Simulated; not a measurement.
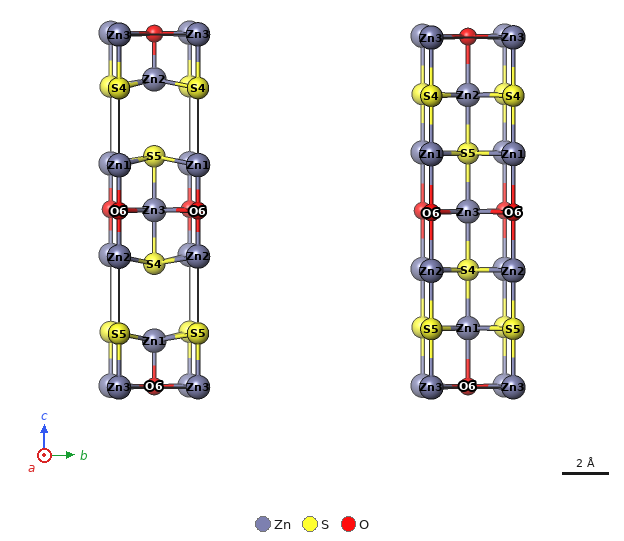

Two geometries of crystalline Zn3S2O (a generated structure, set up in I4/mmm) (coarse preliminary run), drawn at one scale. One is the start of a relaxation, the other its converged end. Style: ball-and-stick. Shown: the conventional cell (2 times the calculation's cell), from a free direction. Lengths and directions refer to the drawn axes.

The calculation used DFT PBE, scalar-relativistic, plane waves, PAW. Settings: plane-wave cutoff 420 eV; k-point mesh 6 × 6 × 6; occupations gaussian; smearing width 0.1 eV; no spin polarisation; cell and atoms relaxed; force threshold 0.04 eV/Å; at most 70 steps.

Which one is relaxed?

Answer. The left one is the relaxed one. Over 8 accepted moves (9 points after the start) the energy falls by 1.127 eV per cell of the calculation. Largest force component: 0.84 eV/Å at the start, 0.012 eV/Å at the end. Pressure: −9.85 GPa at the start and 0.08 GPa at the end. At 1 point the geometry stayed and the basis and grid were re-selected for the new cell (energy shift of 6.4 meV per cell of the calculation at most each time). The largest moves relative to the cell, 0.58 Å, are those of Zn1 and Zn2. Zn2 goes along +c. Largest moves by element: Zn 0.58 Å, S 0.22 Å. O stays in place. The drawn cell changes as follows: a = b 3.615 → 3.483 Å (−3.7 %), c 15.339 → 15.469 Å (+0.8 %); the volume changes by −6.4 %. Among the contacts that change: Zn1–S4 2.557 → 3.378 Å, Zn1–O6 2.557 → 2.003 Å, Zn3–S4 2.557 → 2.354 Å, Zn3–O6 2.557 → 2.463 Å. Bonds break, among them: Zn1–S4 (2.56 → 3.38 Å), Zn2–S5 (2.56 → 3.38 Å). Bond angles that change, for instance: S5–Zn1–S5 180.0° → 163.8°, Zn1–S5–Zn1 180.0° → 163.8°, Zn1–S5–Zn3 90.0° → 81.9°. The space group stays I4/mmm (No. 139). The run took 3 min on 1 thread of Intel(R) Xeon(R) Processor @ 2.50GHz (Skylake/Cascade Lake), on a shared host, peak memory 0.43 GiB.

Limits of the set-up: layers or molecules are held without a dispersion correction, so their spacing is unreliable.
